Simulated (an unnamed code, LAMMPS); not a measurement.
# A ladder of settings on liquid K2CO3 at 1190 K (102 atoms), part 2 of 3

Aim: see how far forces, energy, pressure and gap of liquid K2CO3 at 1190 K (102 atoms) move when the settings change, and what each change costs.

unnamed code; Kohn-Sham DFT, PBE, PAW (set soft_2), plane waves.

The cell: 17 C, 51 O and 34 K. The starting topology of bonds comes from the classical model. The Brillouin zone is sampled at Γ only, in a cell whose shortest periodic width is 13 Å.

So far. Step 4 (Dispersion D4): Forces differ from the reference by 4.8 meV/Å r.m.s., 0.18 % of their size; the pressure by -0.56 GPa.

## 5. Charge -1 (smearing 0.025 eV, spin polarised)

One electron is added with the atoms held, which probes the frontier levels; spin is allowed. Besides, the occupations change to fermi-dirac smearing of 0.025 eV.

This step: Kohn-Sham DFT, PBE, PAW (set soft_2), plane waves (unnamed code).

Contents of input.yaml:

```yaml
crystal:
  lattice:
    - [12.7103, 0.0, 0.0]
    - [0.0, 12.7103, 0.0]
    - [0.0, 0.0, 12.7103]
  atoms:
    [... the 102 atom lines of step 3 ...]
total_charge: -1
kpoints:
  mp_grid: { grid: [1, 1, 1] }
hamiltonian:
  xc: pbe
scf:
  occupations: { method: fermi_dirac, width: 0.025 }
  lower_state_search: "off"
output:
  forces: true
  stress: true
  populations: true
  dos:
    method: { smearing: { sigma: 0.1 } }
    de: 0.1
    projected: { site_lists: { C: [C], K: [K], O: [O] } }
  eigenvalues: true
  write_density: true
  write_potential: true
  volumetric_format: npy
magnetization:
  spin_polarized: true
```

Run with:

```bash
> dft run input.yaml --threads 8 --pin off --max-ram 15872MiB --backend cpu --events-out ev --progress --plain --runs-dir out
```

Numbers of over 12 decimals in the logs are rounded to 6 here.

Log:

```text
[...]
Crystal: 102 atoms, lattice volume = 2053.371 Å³
Basis set: ecut = 420 eV, 40243 PW (Γ), exchange–correlation on 180×180×180 points (8 copies of the dense FFT grid, shifted against one another)
Bands: 443, of which v1, the nominal top of the filled ones, is band 341 counted from 1 (340 counted from 0)
Symmetry: 1 space group operations
[...]
k-points: 1
[...]
SCF iter   1: F=—  HF=-85553.651048 eV  |F-HF|=—  |Δ(HF+E_count)|=         —  Δρ=3.18e-2 (↑3.18e-2 ↓3.18e-2)  dr2=1.36e2  dr2_m=0.00e0  M=0.000 μB ∫|m|=0.000 μB  β_m=0.30  ethr=3.10e-3  ⟨swp⟩=7.0  Hψ=1915  notcnv=0  defer=70
[...]
spin=Collinear: Resta preconditioning applied to the charge; magnetization (m = ρ↑ − ρ↓) channel mixes plain (no charge-response kernel on spin).
SCF iter   2: F=—  HF=-85525.400005 eV  |F-HF|=—  |Δ(HF+E_count)|=    2.83e1  Δρ=2.04e-2 (↑2.04e-2 ↓2.04e-2)  dr2=4.88e1  dr2_m=0.00e0  M=0.000 μB ∫|m|=0.000 μB  β_m=0.50  ethr=3.10e-3  ⟨swp⟩=3.0  Hψ=781  notcnv=0  defer=93
SCF iter   3: F=—  HF=-85511.629008 eV  |F-HF|=—  |Δ(HF+E_count)|=    1.38e1  Δρ=1.36e-2 (↑1.36e-2 ↓1.36e-2)  dr2=1.88e1  dr2_m=0.00e0  M=0.000 μB ∫|m|=0.000 μB  β_m=0.45  ethr=3.10e-3  ⟨swp⟩=3.0  Hψ=956  notcnv=0  defer=93
[...]
SCF iter  17: F=—  HF=-85509.688979 eV  |F-HF|=—  |Δ(HF+E_count)|=   6.17e-7  Δρ=1.67e-6 (↑1.67e-6 ↓1.67e-6)  dr2=2.20e-7  dr2_m=0.00e0  M=0.000 μB ∫|m|=0.000 μB  β_m=0.69  ethr=6.54e-11  ⟨swp⟩=3.0  Hψ=682  notcnv=0  defer=97
SCF iter  18: F=-85509.688979 eV  HF=-85509.688979 eV  |F-HF|=1.00e-8  |Δ(HF+E_count)|=   3.64e-8  Δρ=4.28e-7 (↑4.28e-7 ↓4.28e-7)  dr2=2.07e-8  dr2_m=0.00e0  M=0.000 μB ∫|m|=0.000 μB  ethr=1.47e-11  ⟨swp⟩=18.0  Hψ=3907  notcnv=0
SCF 1 converged in 18 iterations: F = -85509.688979 eV  dr2 = 2.07e-8
[...]
SCF converged after 18 iterations
Magnetization: 0.0000 μB (340.5000 up, 340.5000 down)
Absolute magnetization: 0.0000 μB (∫|ρ↑−ρ↓|)
[...]
Per-site moments (μB) at R_I (Å): [(0.0, 0.515276), (0.0, 0.573836), (0.0, 0.515276), (0.0, 0.530948), (0.0, 0.524943), (0.0, 0.573076), (0.0, 0.568682), (0.0, 0.524943), [...]
Free energy (F): -85509.688979 eV
[...]
Internal energy: -85509.654322 eV  (E = F + TS)
E sigma→0 (E₀):  -85509.671651 eV
Entropy (-TS):   -0.034657 eV (-0.340 meV/atom)
Fermi energy:    5.065757 eV
[...]
Σ components = -85509.688979   (vs F -85509.688979, Δ=0.00e0)
--- Forces (eV/Å), atoms counted from 1 ---
  atom   1  C     -4.84444526    -1.00724938    -2.57295978
  atom   2  O      2.55026449     0.55650312     0.54348506
  atom   3  O      1.46490743     1.57238781     0.58118076
  atom   4  O      1.44416461    -1.42444098     0.26377560
[...]
atom 102  K     -0.60495727    -0.02279235    -0.93818640
  max |Σ_I F_I| component: 5.73e-5 eV/Å
--- Stress (GPa, compression-positive) ---
        3.119672       0.754633       0.082793
        0.754633       4.669364       1.185235
        0.082794       1.185235       4.490910
  P = ⅓ Tr σ = 4.0933 GPa (40.933 kbar)
--- Band table (eV) ---
[...]
--- Löwdin populations: 102 sites ---
  site symbol       q [e]    m [muB]
     0      C      3.3742     0.0000
     1      O      6.7349     0.0000
     2      O      6.6138     0.0000
[...]
101      K      8.1756     0.0000
  spilling = 0.008673 (of n_electrons = 681.000000)
```

Run time: 52 s. Hardware: 8 threads of Arm Neoverse V1, shared host; peak memory 4.4 GiB.

The program notes that spin was on with no starting moments.

Keys that differ from the reference: magnetization.spin_polarized = true, scf.lower_state_search = "off", scf.occupations.method = "fermi_dirac", scf.occupations.width = 0.025 and total_charge = -1.

Forces differ from the reference by 60 meV/Å r.m.s., 2.3 % of their size. It took 52 s and 18 cycles; the reference's time can't be set against it, since the two runs asked for unlike analyses. The charged cell sits on a uniform background, and 2 levels, counted over both spins, are partly filled, with a moment of 0.00 μB; smearing, self-interaction or a start without moments can each leave the charge so.

Numbers from this run:

```
free energy                             : -85509.6890 eV
free energy per atom                    : -838.3303 eV/atom
SCF cycles                              : 18
pressure                                : 4.093 GPa
r.m.s. force component                  : 2.577 eV/Å
longest force                           : 11.34 eV/Å
Fermi energy                            : 5.066 eV
levels partly filled by over 2 per cent : 2
spilling of the projection              : 0.008673
```

Length of the force by element and coordination:

```csv
element,coordination,atoms,mean length of the force (eV/Å),spread,least,most
C,all,17,6.10,1.98,2.32,9.97
K,all,34,0.586,0.256,0.137,1.12
K,3,2,0.579,0.0388,0.540,0.617
K,4,19,0.573,0.278,0.137,1.12
K,5,12,0.604,0.249,0.186,1.06
K,6,1,0.609,0,0.609,0.609
O,all,51,4.32,2.68,0.764,11.3
O,2,3,5.45,3.86,1.94,10.8
O,3,13,5.03,3.34,1.57,11.3
O,4,23,3.86,2.00,0.764,7.67
O,5,10,4.13,2.57,1.71,11.1
O,6,2,4.30,1.39,2.92,5.69
```

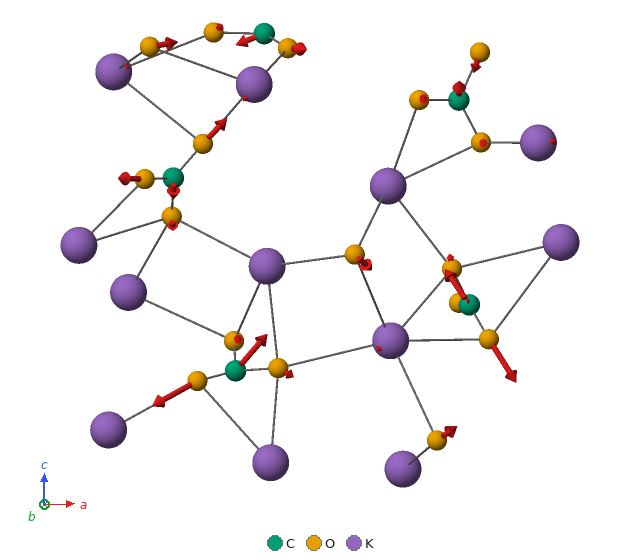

Forces as arrows; the longest in the cell is 11.3 eV/Å. Drawn is a slice 5 Å thick, seen along the normal of the ac plane.

Löwdin charges by element and coordination (they lack the spilled electrons, 0.058 e an atom on average):

```
element  coordination  atoms  mean charge (e)  spread   least    most
      C           all     17            0.647  0.0246   0.570   0.675
      K           all     34            0.823  0.0172   0.761   0.854
      K             3      2            0.783  0.0224   0.761   0.806
      K             4     19            0.828  0.0116   0.805   0.854
      K             5     12            0.823  0.0146   0.796   0.849
      K             6      1            0.810       0   0.810   0.810
      O           all     51           -0.668   0.047  -0.765  -0.536
      O             2      3           -0.639  0.0592  -0.694  -0.557
      O             3     13           -0.647  0.0583  -0.765  -0.536
      O             4     23           -0.674  0.0305  -0.724  -0.614
      O             5     10            -0.69  0.0473  -0.753  -0.618
      O             6      2           -0.676  0.0139   -0.69  -0.662
```

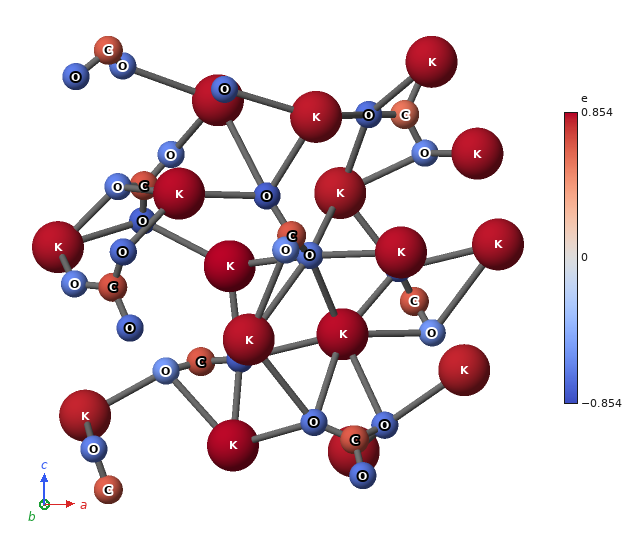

Atoms coloured by Löwdin charge. Drawn is a slice 5 Å thick, seen along the normal of the ac plane.

Density of states as counts of states in windows of 1 eV (from the Fermi level), total and the larger projections:

```csv
from (eV),to (eV),total up,total down,O p,K s,C p,O s
-10,-9,14.3,14.3,16.0,0.8,0.8,8.0
-9,-8,29.7,29.7,36.9,0.6,14.4,5.9
-8,-7,20.8,20.8,27.0,0.4,7.7,5.5
-7,-6,0.0,0.0,0.0,0.0,0.0,0.0
-6,-5,1.1,1.1,2.2,0.0,0.0,0.0
-5,-4,35.2,35.2,67.2,1.3,0.2,0.1
-4,-3,28.2,28.2,54.2,0.7,0.2,0.1
-3,-2,12.9,12.9,25.0,0.2,0.0,0.0
-2,-1,7.6,7.6,14.8,0.1,0.0,0.0
-1,0,0.5,0.5,0.1,0.7,0.0,0.1
0,1,4.5,4.5,1.4,4.8,1.2,0.5
1,2,10.7,10.7,2.6,12.0,2.0,0.7
2,3,17.3,17.3,4.4,12.6,3.9,0.6
3,4,30.7,30.7,5.0,11.2,5.2,0.7
```

Between -26 and -10 eV lie 312 more states.

The stored curve holds about 613 of the 681 electrons; the rest, give or take the few that broadening carries across the Fermi level, lie in deeper levels below its range.

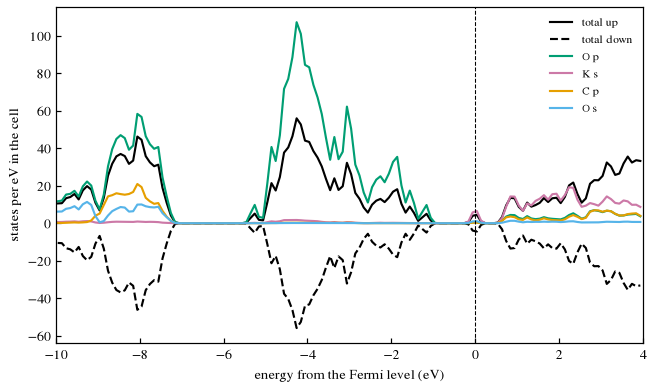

Total and projected density of states, with the broadening of the input. Down spins are drawn downwards.

The levels nearest the highest filled one (over half full), pooled over k-points and spins:

```csv
level less the highest filled one (eV),occupation
-0.412,1
-0.412,1
-0.325,1
-0.325,1
0,1
0,1
1.18,0.5
1.18,0.5
1.91,0
1.91,0
2.00,0
2.00,0
```

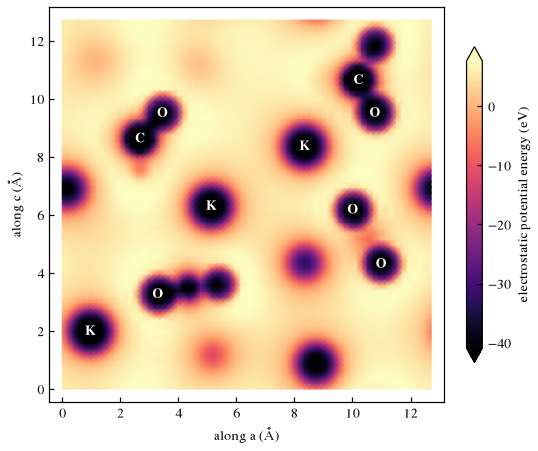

Electrostatic potential energy in the ac plane at fractional y = 0.639, with atoms of C and O and K within 0.2 Å of it. With pseudopotentials it is smooth inside the atoms' cores, unlike the true potential.

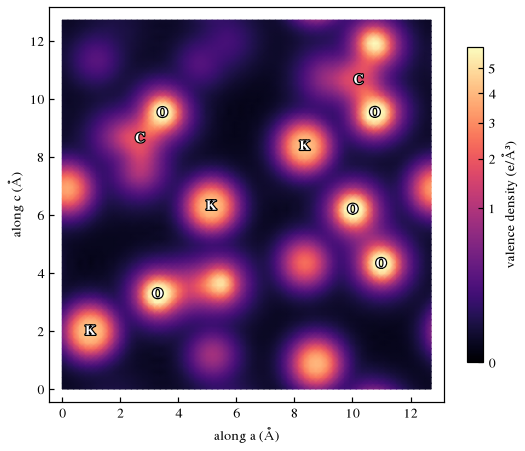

Valence density in the ac plane at fractional y = 0.639, with atoms of C and O and K within 0.2 Å of it. It is the smooth field of the valence electrons, not physical close to the nuclei. The colour scale is stretched toward low values.

## 6. Own harder PAW set (930 eV)

Another set of potentials is tried, to see how much of the result hangs on them. Both sets freeze the same number of core electrons. Besides, the cutoff goes from 420 to 930 eV.

This step: Kohn-Sham DFT, PBE, PAW (dft set), plane waves (unnamed code).

input.yaml, the sections that differ from step 5:

```yaml
hamiltonian:
  xc: pbe
  pseudopotentials: { kind: paw, source: dft }
scf:
  occupations: { method: gaussian, width: 0.05 }
output:
  forces: true
  stress: true
  populations: true
  dos:
    method: { smearing: { sigma: 0.1 } }
    de: 0.1
    projected: { site_lists: { C: [C], K: [K], O: [O] } }
  eigenvalues: true
# crystal, kpoints: as in step 5
# total_charge: removed
# magnetization: removed
```

Log:

```text
[...]
Crystal: 102 atoms, lattice volume = 2053.371 Å³
Basis set: ecut = 930 eV, 132307 PW (Γ), exchange–correlation on 288×288×288 points (8 copies of the dense FFT grid, shifted against one another)
Bands: 442, of which v1, the nominal top of the filled ones, is band 340 counted from 1 (339 counted from 0)
Symmetry: 1 space group operations
[...]
k-points: 1
[...]
SCF iter   1: F=—  HF=-85554.648428 eV  |F-HF|=—  |Δ(HF+E_count)|=         —  Δρ=6.59e-2  dr2=1.37e2  ethr=3.10e-3  ⟨swp⟩=7.0  Hψ=2098  notcnv=0  defer=72
[...]
SCF iter  12: F=—  HF=-85507.911121 eV  |F-HF|=—  |Δ(HF+E_count)|=   1.09e-7  Δρ=4.74e-6  dr2=3.23e-7  ethr=4.42e-10  ⟨swp⟩=3.0  Hψ=645  notcnv=0  defer=96
SCF iter  13: F=-85507.911121 eV  HF=-85507.911121 eV  |F-HF|=7.20e-9  |Δ(HF+E_count)|=   1.33e-7  Δρ=1.48e-6  dr2=3.42e-8  ethr=1.47e-11  ⟨swp⟩=18.0  Hψ=3380  notcnv=0
SCF 1 converged in 13 iterations: F = -85507.911121 eV  dr2 = 3.42e-8
[...]
SCF converged after 13 iterations
Free energy (F): -85507.911121 eV
[...]
Internal energy: -85507.911121 eV  (E = F + TS)
E sigma→0 (E₀):  -85507.911121 eV
Fermi energy:    4.433765 eV
[...]
Σ components = -85507.911121   (vs F -85507.911121, Δ=0.00e0)
--- Forces (eV/Å), atoms counted from 1 ---
  atom   1  C     -4.83708492    -0.99176580    -2.62903318
  atom   2  O      2.52484670     0.55061059     0.54732440
  atom   3  O      1.46728039     1.57129123     0.57534665
  atom   4  O      1.44770469    -1.43513779     0.26063576
[...]
atom 102  K     -0.59384397    -0.02797884    -0.95308520
  max |Σ_I F_I| component: 9.40e-5 eV/Å
--- Stress (GPa, compression-positive) ---
        3.203857       0.766238       0.106068
        0.766238       4.771668       1.219121
        0.106068       1.219121       4.599850
  P = ⅓ Tr σ = 4.1918 GPa (41.918 kbar)
--- Band table (eV) ---
[...]
--- Löwdin populations: 102 sites ---
  site symbol       q [e]
     0      C      3.3469
     1      O      6.7376
     2      O      6.6217
[...]
101      K      8.1730
  spilling = 0.008544 (of n_electrons = 680.000000)
```

Elapsed: 98 s, on 8 threads; peak memory 8.4 GiB; 12 min of CPU time.

Keys that differ from the reference: hamiltonian.pseudopotentials.kind = "paw" and hamiltonian.pseudopotentials.source = "dft".

Forces differ from the reference by 9.1 meV/Å r.m.s., 0.35 % of their size; the pressure by +0.020 GPa. It took 98 s and 13 cycles; the reference's time can't be set against it, since the two runs asked for unlike analyses.

## 7. Functional PBEsol

PBEsol restores the gradient expansion of exchange for slowly varying densities and usually gives shorter bonds in solids than PBE.

This step: Kohn-Sham DFT, PBEsol, PAW (set soft_2), plane waves (unnamed code).

input.yaml, as its differences from that of step 6:

```diff
@@ -10,4 +10,3 @@
 hamiltonian:
-  xc: pbe
-  pseudopotentials: { kind: paw, source: dft }
+  xc: pbesol
 scf:
```

Log:

```text
[...]
Crystal: 102 atoms, lattice volume = 2053.371 Å³
Basis set: ecut = 420 eV, 40243 PW (Γ), exchange–correlation on 180×180×180 points (8 copies of the dense FFT grid, shifted against one another)
Bands: 442, of which v1, the nominal top of the filled ones, is band 340 counted from 1 (339 counted from 0)
Symmetry: 1 space group operations
[...]
k-points: 1
[...]
SCF iter   1: F=—  HF=-84366.474478 eV  |F-HF|=—  |Δ(HF+E_count)|=         —  Δρ=6.61e-3  dr2=7.68e-1  ethr=1.77e-3  ⟨swp⟩=6.0  Hψ=1888  notcnv=0  defer=66
[...]
SCF iter  10: F=—  HF=-84366.308314 eV  |F-HF|=—  |Δ(HF+E_count)|=   1.23e-6  Δρ=3.46e-6  dr2=2.68e-7  ethr=2.08e-10  ⟨swp⟩=2.0  Hψ=654  notcnv=0  defer=94
SCF iter  11: F=-84366.308315 eV  HF=-84366.308315 eV  |F-HF|=5.32e-8  |Δ(HF+E_count)|=   3.79e-7  Δρ=1.25e-6  dr2=4.32e-8  ethr=1.47e-11  ⟨swp⟩=15.0  Hψ=2586  notcnv=0
SCF 1 converged in 11 iterations: F = -84366.308315 eV  dr2 = 4.32e-8
[...]
SCF converged after 11 iterations
Free energy (F): -84366.308315 eV
[...]
Internal energy: -84366.308315 eV  (E = F + TS)
E sigma→0 (E₀):  -84366.308315 eV
Fermi energy:    4.389020 eV
[...]
Σ components = -84366.308315   (vs F -84366.308315, Δ=0.00e0)
--- Forces (eV/Å), atoms counted from 1 ---
  atom   1  C     -4.87294723    -1.00565670    -2.66685605
  atom   2  O      2.72989744     0.47776381     0.55395506
  atom   3  O      1.27204551     1.43176385     0.61357380
  atom   4  O      1.36707579    -1.17913849     0.38649513
[...]
atom 102  K     -0.63344400     0.00572778    -0.91602044
  max |Σ_I F_I| component: 1.52e-4 eV/Å
--- Stress (GPa, compression-positive) ---
        1.694350       0.729943       0.145806
        0.729943       3.201843       1.183782
        0.145806       1.183782       3.051803
  P = ⅓ Tr σ = 2.6493 GPa (26.493 kbar)
--- Band table (eV) ---
[...]
--- Löwdin populations: 102 sites ---
  site symbol       q [e]
     0      C      3.3819
     1      O      6.7263
     2      O      6.6045
[...]
101      K      8.1719
  spilling = 0.008763 (of n_electrons = 680.000000)
```

Run time: 52 s. Hardware: 8 threads; peak memory 2.8 GiB; 3.4 min of CPU time.

Forces differ from the reference by 118 meV/Å r.m.s., 4.5 % of their size; the pressure by -1.5 GPa and the gap by +0.009 eV. It took 52 s and 11 cycles; the reference's time can't be set against it, since the two runs asked for unlike analyses.

## 8. All settings compared

Each row is set against the plane-wave reference (Kohn-Sham DFT, PBE, PAW (set soft_2), plane waves; r.m.s. force component 2.59 eV/Å). Times are for 8 threads of Arm Neoverse V1, shared host. The reference's time includes ELF and grids, which some other runs skip.

```
                                          run  Δ force, r.m.s. (meV/Å)  share of r.m.s. force (%)  Δ pressure (GPa)  Δ gap (eV)  cycles  time  host memory (GiB)
                                    reference                        -                          -                 -           -      11  32 s                2.8
                                dispersion D4                     4.75                      0.183            -0.559           0      11  29 s                2.8
charge -1 (smearing 0.025 eV, spin polarised)                     60.2                       2.32                 -           -      18  52 s                4.4
                  own harder PAW set (930 eV)                     9.11                      0.351            0.0201     -0.0024      13  98 s                8.4
                            functional PBEsol                      118                       4.54             -1.52       0.009      11  52 s                2.8
```

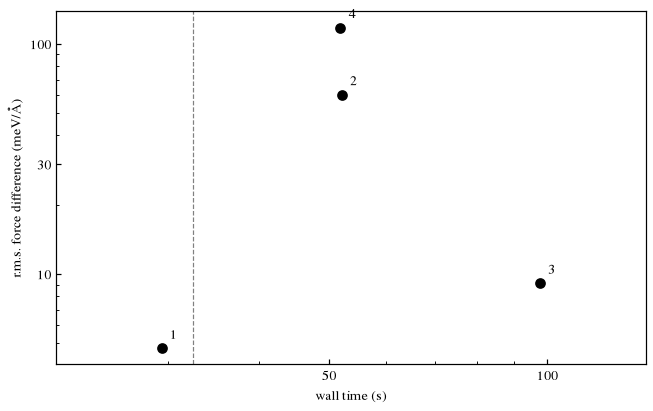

Force difference from the reference against wall time; the dashed line marks the reference's time. Points: 1 dispersion D4; 2 charge -1 (smearing 0.025 eV, spin polarised); 3 own harder PAW set (930 eV); 4 functional PBEsol.

[end of part 2 of 3]

[Logs are printed without paths, hosts, clocks, repeated set-up lines and the standing remarks that a program may print on its own settings, such as how far it seeks lower states.]

[Hosts, paths, dates, database ids (printed as entryN), source tags and the programs' standing remarks are cut or masked in the printed files.]
